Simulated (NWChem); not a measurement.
# the pair C2H5N···BH2ClO: a chain of runs

We compute the energy (singlet C2H7BClNO, TPSS-D3(BJ)/pcseg-1), then a single-point energy (singlet C2H5N, TPSS-D3(BJ)/pcseg-1), then a single-point energy (singlet BH2ClO, TPSS-D3(BJ)/pcseg-1), then the energy (singlet C2H5N, TPSS-D3(BJ)/pcseg-1), then a single-point energy (singlet BH2ClO, TPSS-D3(BJ)/pcseg-1) of C2H7BClNO and its partners. 

The results are computed with NWChem 7.3.0.

## 1. The structure to begin with

C2H7BClNO: 13 atoms, total charge 0, spin state singlet. The two molecules were placed rigidly side by side, at 0.9 times their contact distance; the pair isn't optimised.

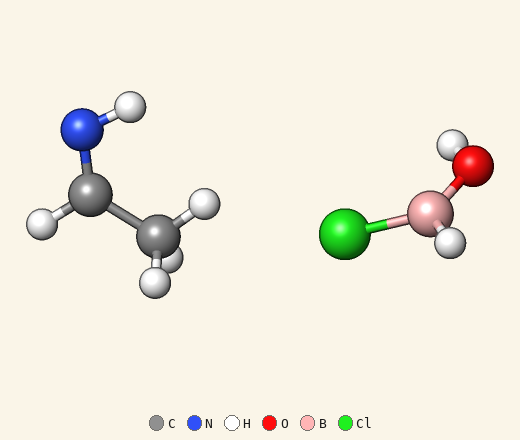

The structure, seen from a chosen angle (carbon grey, nitrogen blue, hydrogen white, oxygen red, boron pink, chlorine green).

## 2. A single-point energy at TPSS-D3(BJ)/pcseg-1 (run 1)

work.nw reads:

```
start work
memory 2200 mb

geometry noautosym nocenter noautoz
 C    -0.471200    0.591890   -0.316000
 C     0.663100   -0.171010    0.284300
 N     0.697800   -1.395010    0.593600
 H    -0.168400    1.032790   -1.270700
 H    -1.342300   -0.045410   -0.480200
 H    -0.756700    1.422790    0.336400
 H     1.571900    0.409690    0.476500
 H    -0.194200   -1.845710    0.376100
 O    -5.745770   -0.829170   -2.867600
 B    -5.354310    0.043270   -1.929260
 Cl   -3.653140    0.481340   -1.746110
 H    -5.024730   -1.173080   -3.405150
 H    -6.159830    0.533600   -1.205460
end

basis spherical bse
 C library pcseg-1
 N library pcseg-1
 H library pcseg-1
 O library pcseg-1
 B library pcseg-1
 Cl library pcseg-1
end

dft
 xc xtpss03 ctpss03
 disp vdw 4
 grid fine
 convergence energy 1e-08
 maxiter 100
 mulliken
 print low
end

task dft energy
```

Run with:

```
$ nwchem work.nw > work.out
```

Log:

```text
[...]
 d= 0,ls=0.0,diis     1   -695.4019278420 -9.32D+02  1.37D-02  8.96D-01     3.6
[...]
 d= 0,ls=0.0,diis    11   -695.5208080177 -6.27D-09  4.15D-07  5.65D-09    33.7
         Total DFT energy =     -695.520808017652
      One electron energy =    -1422.016708409326
           Coulomb energy =      551.753862242728
    Exchange-Corr. energy =      -61.354089533736
 Nuclear repulsion energy =      236.105995471235
    Dispersion correction =       -0.009867788553
[...]
      Total Density - Mulliken Population Analysis
     ---------------------------------------------
    Atom       Charge   Shell Charges
 -----------   ------   -------------------------------------------------------
    1 C    6     6.20   1.99  0.74  0.37  2.18  0.89  0.03
    2 C    6     6.05   1.99  0.77  0.43  2.07  0.72  0.06
    3 N    7     7.31   2.00  0.88  0.73  2.38  1.29  0.03
    4 H    1     0.89   0.78  0.09  0.02
    5 H    1     0.89   0.78  0.09  0.02
    6 H    1     0.89   0.78  0.09  0.02
    7 H    1     0.91   0.79  0.11  0.02
    8 H    1     0.86   0.76  0.07  0.03
    9 O    8     8.28   2.00  0.92  0.79  2.98  1.59  0.01
   10 B    5     4.72   2.00  0.67  0.20  1.52  0.25  0.08
[...]
```

Wall time 35 s (1 thread of Intel Xeon Platinum 8488C (Sapphire Rapids), shared host); peak memory 0.13 GiB.

## 3. C2H5N: a single-point energy at TPSS-D3(BJ)/pcseg-1 (run 2)

c2h5n.nw reads:

```
start c2h5n
title "C2H5N"
memory total 2200 mb
charge 0

geometry units angstrom noautosym nocenter noautoz
C     -0.471200     0.591890    -0.316000
C      0.663100    -0.171010     0.284300
N      0.697800    -1.395010     0.593600
H     -0.168400     1.032790    -1.270700
H     -1.342300    -0.045410    -0.480200
H     -0.756700     1.422790     0.336400
H      1.571900     0.409690     0.476500
H     -0.194200    -1.845710     0.376100
end

basis "ao basis" spherical bse
C library pcseg-1
N library pcseg-1
H library pcseg-1
end

dft
xc xtpss03 ctpss03
disp vdw 4
grid fine
convergence energy 1e-08
iterations 100
mulliken
noprint "final vectors analysis"
end

task dft energy
```

Run with:

```
$ nwchem c2h5n.nw > c2h5n.out
```

Log:

```text
[...]
          Wavefunction type:  closed shell.
          No. of atoms     :     8
          No. of electrons :    24
[...]
          Charge           :     0
          Spin multiplicity:     1
[...]
          AO basis - number of functions:    67
[...]
              XC Information
              --------------
                  TPSS metaGGA Exchange Functional  1.000
             TPSS03 metaGGA Correlation Functional  1.000
[...]
 d= 0,ls=0.0,diis     1   -133.8977828082 -2.05D+02  1.89D-02  3.99D-01     1.2
[...]
 d= 0,ls=0.0,diis    11   -133.9539618006 -2.53D-10  4.72D-08  1.42D-11    10.9
         Total DFT energy =     -133.953961800555
      One electron energy =     -320.186442289552
           Coulomb energy =      134.710027668512
    Exchange-Corr. energy =      -19.632191631390
 Nuclear repulsion energy =       71.159689143608
    Dispersion correction =       -0.005044691733
[...]
      Total Density - Mulliken Population Analysis
     ---------------------------------------------
    Atom       Charge   Shell Charges
 -----------   ------   -------------------------------------------------------
    1 C    6     6.18   1.99  0.74  0.36  2.18  0.89  0.03
    2 C    6     6.06   1.99  0.77  0.44  2.08  0.73  0.06
    3 N    7     7.30   2.00  0.88  0.73  2.38  1.29  0.03
    4 H    1     0.89   0.78  0.09  0.02
    5 H    1     0.91   0.78  0.11  0.02
    6 H    1     0.89   0.78  0.09  0.02
    7 H    1     0.91   0.79  0.11  0.02
    8 H    1     0.86   0.76  0.07  0.03
[...]
```

Wall time 12 s (1 thread of Intel Xeon Platinum 8488C (Sapphire Rapids), shared host); peak memory 0.12 GiB.

## 4. BH2ClO: the energy at TPSS-D3(BJ)/pcseg-1 (run 3)

m1.nw reads:

```
start m1
title "BClH2O"
memory stack 880 mb heap 220 mb global 1100 mb

geometry noautosym nocenter noautoz
   O       -5.745770      -0.829170      -2.867600
   B       -5.354310       0.043270      -1.929260
   Cl      -3.653140       0.481340      -1.746110
   H       -5.024730      -1.173080      -3.405150
   H       -6.159830       0.533600      -1.205460
end

basis spherical bse
   * library pcseg-1
end

dft
   xc xtpss03 ctpss03
   disp vdw 4
   grid fine
   convergence energy 1e-08
   iterations 100
   mulliken
   print low
end

task dft energy
```

Run with:

```
$ nwchem m1.nw > m1.out
```

Log:

```text
[...]
 d= 0,ls=0.0,diis     1   -561.5024840236 -6.46D+02  2.01D-02  5.01D-01     1.0
[...]
 d= 0,ls=0.0,diis     8   -561.5661349108  6.19D-09  9.45D-06  4.45D-07     5.3
         Total DFT energy =     -561.566134910828
      One electron energy =     -941.511636643424
           Coulomb energy =      336.944419407794
    Exchange-Corr. energy =      -41.717339933864
 Nuclear repulsion energy =       84.721639998367
    Dispersion correction =       -0.003217739701
[...]
      Total Density - Mulliken Population Analysis
     ---------------------------------------------
    Atom       Charge   Shell Charges
 -----------   ------   -------------------------------------------------------
    1 O    8     8.28   2.00  0.92  0.79  2.98  1.59  0.01
    2 B    5     4.73   2.00  0.67  0.21  1.52  0.26  0.08
    3 Cl  17    17.26   2.00  1.99  1.24  0.73  5.99  3.87  1.42  0.03
    4 H    1     0.76   0.68  0.02  0.05
    5 H    1     0.97   0.79  0.17  0.01
[...]
```

Run time: 6 s. Hardware: 1 thread of Intel Xeon Platinum 8488C (Sapphire Rapids), shared host; peak memory 0.12 GiB.

## 5. C2H5N among ghost functions: a single-point energy at TPSS-D3(BJ)/pcseg-1 (with ghost functions) (run 4)

c2h5n.nw reads:

```
start c2h5n
title "C2H5N TPSS"
memory total 2200 mb

geometry units angstrom noautosym nocenter noautoz
  C       -0.471200       0.591890      -0.316000
  C        0.663100      -0.171010       0.284300
  N        0.697800      -1.395010       0.593600
  H       -0.168400       1.032790      -1.270700
  H       -1.342300      -0.045410      -0.480200
  H       -0.756700       1.422790       0.336400
  H        1.571900       0.409690       0.476500
  H       -0.194200      -1.845710       0.376100
  bqO     -5.745770    -0.829170    -2.867600
  bqB     -5.354310     0.043270    -1.929260
  bqCl    -3.653140     0.481340    -1.746110
  bqH     -5.024730    -1.173080    -3.405150
  bqH     -6.159830     0.533600    -1.205460
end

basis spherical bse
  C library pcseg-1
  N library pcseg-1
  H library pcseg-1
  bqO library O pcseg-1
  bqB library B pcseg-1
  bqCl library Cl pcseg-1
  bqH library H pcseg-1
end

dft
  xc xtpss03 ctpss03
  disp vdw 4
  grid fine
  convergence energy 1e-08
  maxiter 100
  mulliken
  print low
end

task dft energy
```

Run with:

```
$ nwchem c2h5n.nw > c2h5n.out
```

Log:

```text
[...]
 d= 0,ls=0.0,diis     1   -133.8980306747 -2.05D+02  1.04D-02  4.00D-01     3.2
[...]
 d= 0,ls=0.0,diis    11   -133.9541453629 -2.54D-10  2.63D-08  1.46D-11    31.5
         Total DFT energy =     -133.954145362887
      One electron energy =     -320.187560692242
           Coulomb energy =      134.710956391115
    Exchange-Corr. energy =      -19.632185513635
 Nuclear repulsion energy =       71.159689143608
    Dispersion correction =       -0.005044691733
[...]
      Total Density - Mulliken Population Analysis
     ---------------------------------------------
    Atom       Charge   Shell Charges
 -----------   ------   -------------------------------------------------------
    1 C    6     6.21   1.99  0.74  0.37  2.18  0.90  0.03
    2 C    6     6.05   1.99  0.77  0.43  2.07  0.72  0.06
    3 N    7     7.31   2.00  0.88  0.73  2.38  1.29  0.03
    4 H    1     0.89   0.78  0.09  0.02
    5 H    1     0.89   0.78  0.10  0.02
    6 H    1     0.89   0.78  0.09  0.02
    7 H    1     0.91   0.79  0.11  0.02
    8 H    1     0.86   0.76  0.07  0.03
    9 X    0    -0.00  -0.00 -0.00  0.00 -0.00 -0.00 -0.00
   10 X    0    -0.00  -0.00 -0.00 -0.00 -0.00  0.00 -0.00
[...]
```

Run time: 32 s. Hardware: 1 thread of Intel Xeon Platinum 8488C (Sapphire Rapids), shared host; peak memory 0.13 GiB.

## 6. BH2ClO among ghost functions: the energy at TPSS-D3(BJ)/pcseg-1 (with ghost functions) (run 5)

bclh2o.nw reads:

```
start bclh2o
title "BClH2O energy"
memory 2200 mb

geometry units angstroms noautosym nocenter noautoz
 O       -5.745770      -0.829170      -2.867600
 B       -5.354310       0.043270      -1.929260
 Cl      -3.653140       0.481340      -1.746110
 H       -5.024730      -1.173080      -3.405150
 H       -6.159830       0.533600      -1.205460
 bqC     -0.471200     0.591890    -0.316000
 bqC      0.663100    -0.171010     0.284300
 bqN      0.697800    -1.395010     0.593600
 bqH     -0.168400     1.032790    -1.270700
 bqH     -1.342300    -0.045410    -0.480200
 bqH     -0.756700     1.422790     0.336400
 bqH      1.571900     0.409690     0.476500
 bqH     -0.194200    -1.845710     0.376100
end

basis spherical bse
 O library pcseg-1
 B library pcseg-1
 Cl library pcseg-1
 H library pcseg-1
 bqC library C pcseg-1
 bqN library N pcseg-1
 bqH library H pcseg-1
end

dft
 xc xtpss03 ctpss03
 disp vdw 4
 grid fine
 convergence energy 1e-08
 maxiter 100
 mulliken
 print low
end

task dft energy
```

Run with:

```
$ nwchem bclh2o.nw > bclh2o.out
```

Log:

```text
[...]
 d= 0,ls=0.0,diis     1   -561.5027401538 -6.46D+02  9.19D-03  5.02D-01     3.5
[...]
 d= 0,ls=0.0,diis     8   -561.5663423509  6.47D-09  4.31D-06  4.52D-07    24.5
         Total DFT energy =     -561.566342350942
      One electron energy =     -941.510686046281
           Coulomb energy =      336.942840283834
    Exchange-Corr. energy =      -41.716918847162
 Nuclear repulsion energy =       84.721639998367
    Dispersion correction =       -0.003217739701
[...]
      Total Density - Mulliken Population Analysis
     ---------------------------------------------
    Atom       Charge   Shell Charges
 -----------   ------   -------------------------------------------------------
    1 O    8     8.29   2.00  0.92  0.79  2.98  1.59  0.01
    2 B    5     4.72   2.00  0.67  0.20  1.52  0.25  0.08
    3 Cl  17    17.27   2.00  1.99  1.24  0.73  5.99  3.86  1.44  0.03
    4 H    1     0.76   0.68  0.02  0.05
    5 H    1     0.97   0.79  0.17  0.01
    6 X    0    -0.00  -0.00 -0.00  0.00  0.00 -0.00  0.00
    7 X    0    -0.00   0.00  0.00 -0.00 -0.00 -0.00 -0.00
    8 X    0    -0.00   0.00  0.00 -0.00 -0.00 -0.00 -0.00
    9 X    0     0.00   0.00  0.00  0.00
   10 X    0    -0.01  -0.00 -0.01 -0.00
[...]
```

Run time: 25 s. Hardware: 1 thread of Intel Xeon Platinum 8488C (Sapphire Rapids), shared host; peak memory 0.13 GiB.

## 7. Results

| quantity | value |
| --- | --- |
| run 1, TPSS-D3(BJ)/pcseg-1: total energy | -695.52081 Eh |
| run 1, TPSS-D3(BJ)/pcseg-1: dispersion energy | -25.91 kJ/mol |
| C2H5N: total energy | -133.95396 Eh |
| C2H5N: dipole moment | 2.47 D |
| C2H5N: dispersion energy | -13.24 kJ/mol |
| BH2ClO: total energy | -561.56613 Eh |
| BH2ClO: dispersion energy | -8.45 kJ/mol |
| C2H5N among ghost functions: total energy | -133.95415 Eh |
| C2H5N among ghost functions: dispersion energy | -13.24 kJ/mol |
| BH2ClO among ghost functions: total energy | -561.56634 Eh |
| BH2ClO among ghost functions: dispersion energy | -8.45 kJ/mol |
| interaction energy of the rigid parts C2H5N and BH2ClO (parts in their own basis; closest atoms 2.69 Å apart) | -0.019 eV |
| interaction energy of the rigid parts C2H5N and BH2ClO (parts in the whole basis, counterpoise; closest atoms 2.69 Å apart) | -0.009 eV |

**Reading.** The interaction energy of the rigid parts C2H5N and BH2ClO (parts in their own basis; closest atoms 2.69 Å apart) is −0.02 eV (−1.9 kJ/mol). Without counterpoise this holds the superposition error of the basis. The interaction energy of the rigid parts C2H5N and BH2ClO (parts in the whole basis, counterpoise; closest atoms 2.69 Å apart) is −0.01 eV (−0.2 kcal/mol). The basis-set superposition error is 1.0 kJ/mol. Mulliken charges (BH2ClO) run from -0.28 on O1 to +0.27 on B2; they depend strongly on the basis.
